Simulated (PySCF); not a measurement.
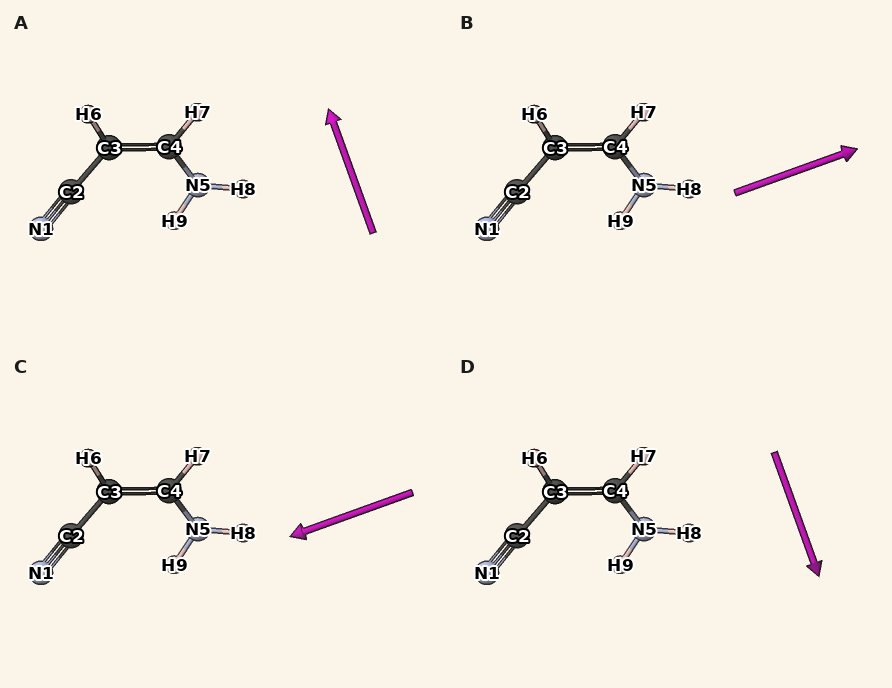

The same molecule four times, each with an arrow. The computed structure is the end point of a GFN2-xTB optimisation. No frequency run is at hand to confirm it as a minimum. Method: B3LYP/pcJ-1, gas phase (PySCF 2.14.0).

Which arrow points along the dipole moment, from the negative to the positive end?

Answer. B. The dipole moment is 5.25 D; it points from the side of N1 to the side of H7, H8 (the outermost atoms at the two ends).

Cost: the B3LYP/pcJ-1 indirect spin-spin coupling run behind this (9 atoms in its input) took 33 s on one thread (processor not recorded).
